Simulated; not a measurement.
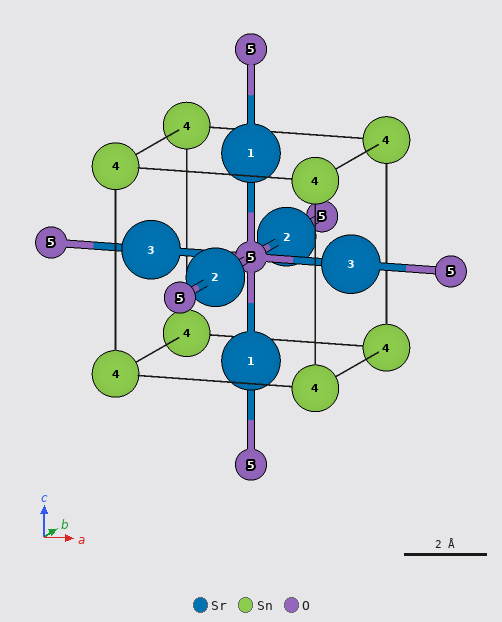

**Figure 1.** The input geometry (ball-and-stick view of the cell of the calculation, seen at an oblique angle; bonded neighbours outside the cell are drawn too; atoms are numbered from 1 in the order of the input). An atom can appear more than once, as a periodic image.

Run report: Sr3SnO, band-structure calculation

Sr3SnO (5 atoms in the cell), computed with DFT PBE, scalar-relativistic, plane waves, PAW, no spin polarisation.

The structure was made by a generator, so it may or may not be a known phase. Figures and captions count atoms from 1; the log counts them from 0 in places.

Input:
```yaml
crystal:
  lattice:
    - [5.1735820518, 0.0, 0.0]
    - [0.0, 5.1735820518, 0.0]
    - [0.0, 0.0, 5.1735820518]
  atoms:
    - { symbol: Sr, position: [0.5, 0.5, 0.0] }
    - { symbol: Sr, position: [0.5, 0.0, 0.5] }
    - { symbol: Sr, position: [0.0, 0.5, 0.5] }
    - { symbol: Sn, position: [0.0, 0.0, 0.0] }
    - { symbol: O, position: [0.5, 0.5, 0.5] }
basis:
  ecutwfc: 420
kpoints:
  mp_grid: { grid: [8, 8, 8] }
  band_path:
    path:
      - [[0.0, 0.0, 0.0], [0.0, 0.5, 0.0], [0.5, 0.5, 0.0], [0.0, 0.0, 0.0], [0.5, 0.5, 0.5], [0.0, 0.5, 0.0]]
      - [[0.5, 0.5, 0.5], [0.5, 0.5, 0.0]]
    npoints: 14
hamiltonian:
  xc: pbe
scf:
  occupations: { method: gaussian, width: 0.1 }
  n_extra_bands: 12
output:
  forces: true
  stress: true
  eigenvalues: true
  populations: true
  dos: { projected: true, de: 0.02, nscf_kmesh: { grid: [10, 10, 10] } }
  bader: true
  write_density: true
  write_potential: true
  elf: true
  volumetric_format: npy
```

Launch command:
```bash
dft run input.yaml --threads 1 --pin off --max-ram 2560MiB --backend cpu --events-out ev --progress --plain --runs-dir out
```

The program's output:
```
scf.n_extra_bands = 12 over 25 filled bands (N_el = 50.0): the run solves 37 bands
Engine: dft, x86_64-unknown-linux-gnu
Pseudopotentials: kind: paw
Pseudopotential: Sr, paw, valence charge 10, recommended cutoff 420 eV (normal), Sr.paw
Pseudopotential: Sn, paw, valence charge 14, recommended cutoff 420 eV (normal), Sn.paw
Pseudopotential: O, paw, valence charge 6, recommended cutoff 420 eV (normal), O.paw
Functional definition: PBE
  parameter kappa = 0.804
  parameter beta = 0.06672455060314922
  exchange = pbe_x(kappa = kappa, mu = beta*pi^2/3)
  correlation = pbe_c(beta = beta)
Crystal: 5 atoms, lattice volume = 138.476 Å³
Basis set: ecut = 420 eV, 2721 PW (Γ), exchange–correlation on 72×72×72 points (8 copies of the dense FFT grid, shifted against one another)
Bands: 37, of which v1, the nominal top of the filled ones, is band 25 counted from 1 (24 counted from 0)
Symmetry: 48 space group operations
Space group: Pm-3m (ITA 221), of the structure as read, at distance tolerance 5.2e-5 Å
k-points: 35 of 512
Non-local potential: Sr, projectors of the file, l = 0: 3, l = 1: 2, l = 2: 2
Non-local potential: Sn, projectors of the file, l = 0: 2, l = 1: 2, l = 2: 2, l = 3: 2
Non-local potential: O, projectors of the file, l = 0: 2, l = 1: 2, l = 2: 1
PAW form: soft (Blöchl's): semilocal exchange-correlation on the pseudo side does not see the compensation charge
PAW one-centre angular grid: Sr, 110 points (default); XC on 64 Gauss nodes
PAW one-centre angular grid: Sn, 590 points (default); XC on 64 Gauss nodes
PAW one-centre angular grid: O, 110 points (default); XC on 64 Gauss nodes
Initial density: superposition of atomic densities (neutral atoms: chi_scale 0, normalization atom), corrected by the library's trained network
Initial wavefunctions: pseudopotential atomic-orbital guess
Functional: x = pbe(κ = 0.804, μ = 0.2195149727645171), c = pbe(β = 0.06672455060314922)
SCF iter   1: F=—  HF=-17229.390517 eV  |F-HF|=—  |Δ(HF+E_count)|=         —  Δρ=3.09e-3  dr2=3.12e-2  ethr=1.77e-3  ⟨swp⟩=11.6  Hψ=8380  notcnv=0  defer=4
preconditioner: auto → Resta (q_TF=auto, 2.302 Å⁻¹)  ε∞=2.5  [insulator: Δε(μ)=0.127 eV  Ē_g=17.068 eV  σ=0.100 eV  W_gap=0.63  n_scr=26 (ndim 8)  ℏωp=20.9 eV  f_vac=0.000  D(μ)=0.17/eV (n_scr^D=0)  ε∞_Penn≈2.5]
SCF iter   2: F=—  HF=-17229.384583 eV  |F-HF|=—  |Δ(HF+E_count)|=   5.93e-3  Δρ=1.00e-3  dr2=6.08e-3  ethr=6.23e-5  ⟨swp⟩=1.8  Hψ=1767  notcnv=0  defer=8
SCF iter   3: F=—  HF=-17229.382791 eV  |F-HF|=—  |Δ(HF+E_count)|=   1.79e-3  Δρ=3.11e-4  dr2=4.19e-4  ethr=1.22e-5  ⟨swp⟩=2.0  Hψ=1312  notcnv=0  defer=8
SCF iter   4: F=—  HF=-17229.382708 eV  |F-HF|=—  |Δ(HF+E_count)|=   8.33e-5  Δρ=1.10e-4  dr2=1.79e-5  ethr=8.38e-7  ⟨swp⟩=2.9  Hψ=1910  notcnv=0  defer=8
SCF iter   5: F=—  HF=-17229.382335 eV  |F-HF|=—  |Δ(HF+E_count)|=   3.73e-4  Δρ=2.08e-5  dr2=4.58e-7  ethr=3.59e-8  ⟨swp⟩=2.0  Hψ=1866  notcnv=0  defer=8
SCF iter   6: F=-17229.382335 eV  HF=-17229.382335 eV  |F-HF|=1.01e-8  |Δ(HF+E_count)|=   1.46e-7  Δρ=5.84e-6  dr2=4.02e-8  ethr=2.00e-10  ⟨swp⟩=17.1  Hψ=10865  notcnv=0
SCF 1 converged in 6 iterations: F = -17229.382335 eV  dr2 = 4.02e-8
  greatest PAW one-centre occupation: 0.990 electrons in one spin orbital (limit 2), on the Sn atom at site 3 (counted from 0), in its partial waves of l = 2
```

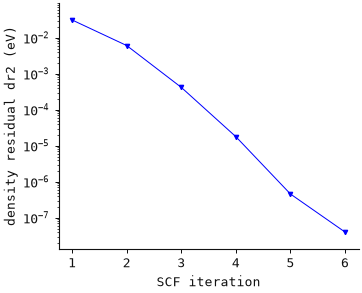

**Figure 2.** Convergence of the self-consistent field: density residual dr2 against the SCF iteration. The residual falls at every step.

```
NSCF: frozen V_eff on 86 k-points
NSCF: frozen V_eff on 56 k-points
SCF converged after 6 iterations
Free energy (F): -17229.382335 eV
Harris-Foulkes:  -17229.382335 eV  (|F-HF|=1.01e-8)
Internal energy: -17229.381470 eV  (E = F + TS)
E sigma→0 (E₀):  -17229.381902 eV
Entropy (-TS):   -0.000865 eV (-0.173 meV/atom)
Fermi energy:    9.043101 eV
--- Per-component energies (eV) ---
  E_band       = -371.031358
  E_kinetic    = 1098.967589
  E_local      = -3280.723626  (includes V_loc(G=0)·N_el)
  E_nonlocal   = 621.820428
  E_hartree    = 1191.505300
  E_xc         = -977.378616
  E_vxc        = -678.066804  (∫ρ·V_xc dr)
  E_paw        = -12380.045030  (= ΣΔE_a)
  E_vpaw       = -516.048006  (= ΣTr[D̂ρ^β])
  E_aug_tail   = 0.002407  (compensation charges beyond the density's cutoff)
  E_ewald      = -3503.529923
  E_smearing   = -0.000865  (= −TS)
  E_closure    = 0.000000  (closes the sum)
  Σ components = -17229.382335   (vs F -17229.382335, Δ=0.00e0)
--- Forces (eV/Å), atoms counted from 1 ---
  atom   1  Sr     0.00000000    -0.00000000     0.00000000
  atom   2  Sr     0.00000000    -0.00000000    -0.00000000
  atom   3  Sr     0.00000000     0.00000000     0.00000000
  atom   4  Sn    -0.00000000     0.00000000     0.00000000
  atom   5  O      0.00000000    -0.00000000     0.00000000
  max |Σ_I F_I| component: 3.41e-29 eV/Å
--- Stress (GPa, compression-positive) ---
        0.001985      -0.000000       0.000000
        0.000000       0.001985       0.000000
        0.000000       0.000000       0.001985
  P = ⅓ Tr σ = 0.0020 GPa (0.020 kbar)
--- Band table (eV; the first three rows and the last of 35) ---
  k-point 0: bands = ["-26.8546", "-26.7432", "-26.7432", "-11.3641", "-11.3641", "-11.3641", "-11.3573", "-11.3573", "-9.2088", "-9.1913", "-9.1913", "-9.1913", "-8.7976", "-8.7976", "-8.7976", "-8.6002", "-8.6002", "-8.6002", "1.9523", "5.6173", "5.6173", "5.6173", "8.9677", "8.9677", "9.1659", "9.1659", "9.1659", "9.7413", "9.7413", "9.7413", "10.3207", "13.0756", "13.0756", "13.0756", "13.2304", "14.7627", "14.7627"]
  k-point 1: bands = ["-26.8508", "-26.7468", "-26.7431", "-11.3647", "-11.3647", "-11.3641", "-11.3577", "-11.3571", "-9.5015", "-9.1781", "-9.1781", "-9.0016", "-8.8018", "-8.8018", "-8.7992", "-8.6093", "-8.6093", "-8.4704", "2.0184", "5.4575", "5.5993", "5.5993", "8.1263", "8.8976", "8.8976", "9.0946", "9.5603", "9.7956", "10.1262", "10.1262", "10.9747", "12.8873", "13.1950", "13.1950", "13.2703", "14.7543", "14.7709"]
  k-point 2: bands = ["-26.8403", "-26.7570", "-26.7430", "-11.3661", "-11.3661", "-11.3641", "-11.3586", "-11.3564", "-9.7706", "-9.1426", "-9.1426", "-8.9479", "-8.8163", "-8.8163", "-8.8031", "-8.6306", "-8.6306", "-8.1888", "2.1919", "5.0982", "5.5569", "5.5569", "7.1890", "8.5709", "8.5709", "9.4519", "9.9461", "9.9947", "10.8025", "10.8025", "11.9415", "12.4562", "13.1649", "13.4434", "13.4434", "14.3395", "14.8467"]
  k-point 34: bands = ["-26.7785", "-26.7785", "-26.7785", "-11.3643", "-11.3643", "-11.3643", "-11.3548", "-11.3548", "-10.8182", "-9.1172", "-9.1172", "-9.1172", "-8.6108", "-8.6108", "-8.6108", "-8.5742", "-8.5742", "-7.2155", "2.5688", "4.2912", "4.2912", "4.2912", "8.0260", "8.0260", "8.0260", "9.9509", "9.9509", "9.9509", "11.9155", "11.9155", "11.9155", "12.5546", "13.6976", "13.6976", "14.2479", "14.9623", "14.9623"]
--- Löwdin populations: 5 sites ---
  site symbol       q [e]
     0     Sr      8.5168
     1     Sr      8.5168
     2     Sr      8.5168
     3     Sn     16.1155
     4      O      7.3682
  spilling = 0.019316 (of n_electrons = 50.000000)
--- Bader charges: 5 sites ---
  site symbol  charge [e]  shift [e]
     0     Sr      1.2758     0.0000
     1     Sr      1.2758     0.0000
     2     Sr      1.2758     0.0000
     3     Sn     -2.3108     0.0000
     4      O     -1.5167     0.0001
  estimated error of the sums over rays = 7.4e-4 e
```

File bader_charges.tsv:
```
# site	symbol	x_ang	y_ang	z_ang	partial_charge_e	electrons	volume_ang3	relative_density_drop	shared_charge_e	partial_wave_shift_e
# quadrature_error_electrons = 7.4e-4
0	Sr	2.5868	2.5868	0.0000	1.27584	36.72416	21.23	-	1.27584	0.00002
1	Sr	2.5868	0.0000	2.5868	1.27584	36.72416	21.23	-	1.27584	0.00002
2	Sr	0.0000	2.5868	2.5868	1.27584	36.72416	21.23	-	1.27584	0.00002
3	Sn	0.0000	0.0000	0.0000	-2.31080	52.31080	57.65	-	-2.31080	0.00000
4	O	2.5868	2.5868	2.5868	-1.51671	9.51671	17.14	-	-1.51671	0.00006
```

File populations.tsv:
```
# site	symbol	l	j	q
# orbitals = lowdin
# n_electrons = 50.000000
# spilling = 0.019316
0	Sr	0_4S	-	1.966336
0	Sr	0_5S	-	0.564657
0	Sr	1_4P	-	5.985837
1	Sr	0_4S	-	1.966336
1	Sr	0_5S	-	0.564657
1	Sr	1_4P	-	5.985837
2	Sr	0_4S	-	1.966336
2	Sr	0_5S	-	0.564657
2	Sr	1_4P	-	5.985837
3	Sn	0_5S	-	1.717768
3	Sn	1_5P	-	4.400573
3	Sn	2_4D	-	9.997181
4	O	0_2S	-	1.904937
4	O	1_2P	-	5.463226
```

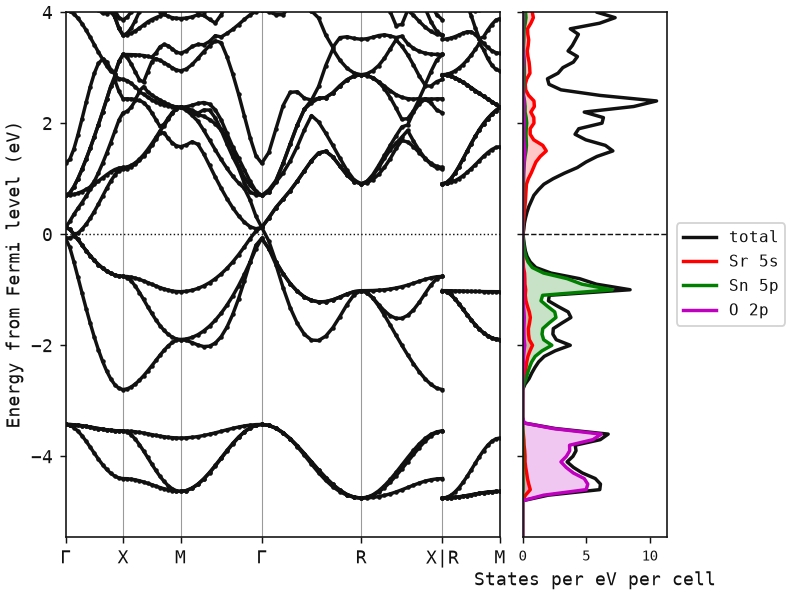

**Figure 3.** Band structure along Γ–X–M–Γ–R–X|R–M and density of states (projected on Löwdin-orthogonalised atomic shells), with energies from the Fermi level. Bands cross the Fermi level: a metal at this level of theory.

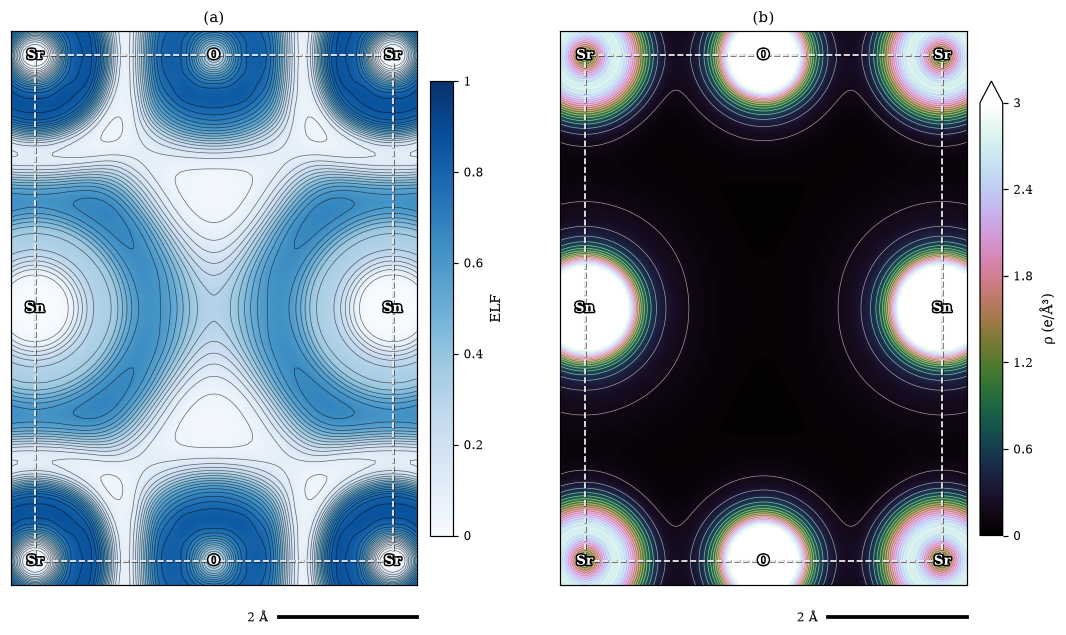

**Figure 4.** (a) electron localisation function; (b) valence electron density on the (011) plane of the conventional cell. Sr–O (2.59 Å): ρ at the midpoint is about 0.22 e/Å³; the ELF is about 0.10 at the midpoint (a polar contact without a shared pair, in a metal). Sr–Sn (3.66 Å): the density is about 0.1 e/Å³ at the midpoint; the ELF peaks at about 0.60 in the valence shell of Sn, 1.6 Å from its nucleus, and drops to about 0.10 between the two atoms, which marks ionic bonding with no shared pair. Away from the nuclei the density in this plane falls to 0.04 e/Å³ at its lowest. The strong features right at Sr lie inside the PAW spheres (semicore, d or f shells) and say nothing about bonding. Core electrons are frozen (PAW), so the fields are smoothed inside the atomic spheres.

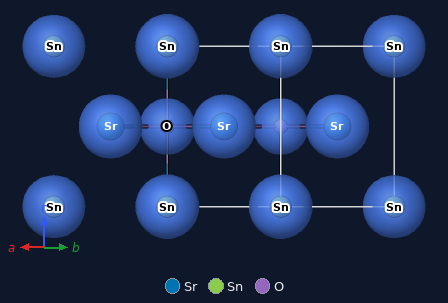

**Figure 5.** Isosurface of the valence charge density (pseudo) at 0.5 e/Å³ (blue), seen along [110]. Sticks mark near contacts. The outline is the cell set on symmetry axes. At this value the density breaks into separate islands; it holds about 70 % of the electrons treated as valence (semicore included). It is pinched off along the Sr–O (2.59 Å) and Sr–Sn (3.66 Å) contacts. On the grid the lowest density along these lines, outside the cores, is 0.22 e/Å³ (Sr–O, 2.59 Å) and 0.09 e/Å³ (Sr–Sn, 3.66 Å).

Summary:

| quantity | value |
| --- | --- |
| outcome | converged |
| space group (tolerance 0.01 Å) | Pm-3m (221) |
| electrons treated | 50 |
| free energy | −17229.3823 eV |
| Fermi energy | 9.043 eV |
| gap on the k-point mesh | none (metallic) |
| pressure | 0.00 GPa |
| largest force (length of the vector) | under 0.001 eV/Å |
| hardware | 1 thread of Intel Xeon @ 2.50GHz (Skylake/Cascade Lake), 189 GiB of memory available, shared host |
| wall time | 1.8 min |
| peak memory | 0.55 GiB |
